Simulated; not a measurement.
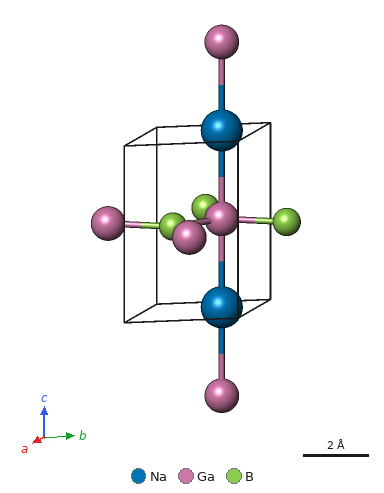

The figure gives a ball-and-stick picture of the atoms, viewed slightly off an axis. The conventional unit cell is outlined; an atom on or near a face, edge or corner is repeated at each equivalent position. Neighbours across the faces are drawn wherever a bond reaches them. Cell: a = 3.63 Å, b = 3.63 Å, c = 5.55 Å, α = 90.00°, β = 90.00°, γ = 120.00°.

The model was built from a random cell made by a generator, so it need not be a real form of the compound. Earlier steps of the study, as a rule a relaxation of our own, may have changed the cell and positions, so they can lie some per cent off the listed ones. It was the input of a calculation with the program.

Q: Describe the crystal.

A: This is NaGaB. It belongs to space group P-6m2 (No. 187) and has a primitive hexagonal lattice. One cell contains 1 Na, 1 Ga, 1 B, 3 atoms in all. Na is linked to two Ga in a linear arrangement at about 2.8 Å. The coordination shell of Ga holds three B and two Na in a distorted trigonal bipyramidal arrangement (about 2.1 Å to B, 2.8 Å to Na). The B atoms are each bonded to three Ga in a trigonal planar arrangement at about 2.1 Å. The bonds build a three-dimensional framework.

Run with DFT PBE, scalar-relativistic, plane waves, PAW and these settings: a kinetic-energy cutoff of 420 eV, k-point mesh 12×12×8, Gaussian smearing of 0.1 eV, no spin polarisation.

Q: What is the electronic character?

A: A metal: bands cross the Fermi level.

Q: List the Bader charges.

A: Na +0.74 e; Ga +0.13 e; B -0.86 e.

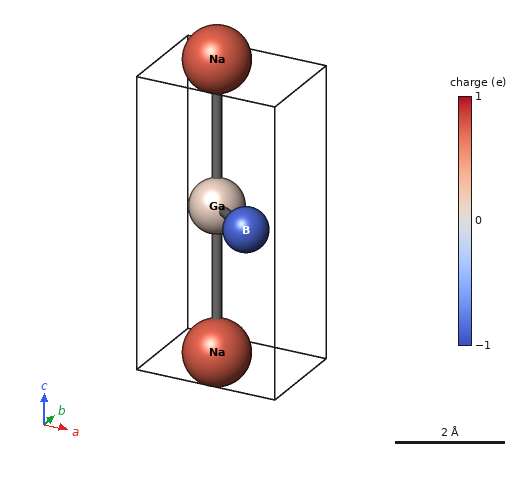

The atoms coloured by those charges. The run's cell of 3 atoms is drawn.

Q: Can this geometry be taken as optimised?

A: Yes. All forces vanish to within 0.01 eV/Å. The pressure is 0.0 GPa, close to zero.

The PBE single point behind this (3 atoms in its input) took 2.3 min on one thread of Intel Xeon at 2.5 GHz (Skylake/Cascade Lake), with a peak memory of 0.45 GiB. Launch command: `dft run input.yaml --threads 1 --pin off --max-ram 2560MiB --backend cpu --events-out ev --progress --plain --runs-dir out`. The host was shared, and the program was a development build.
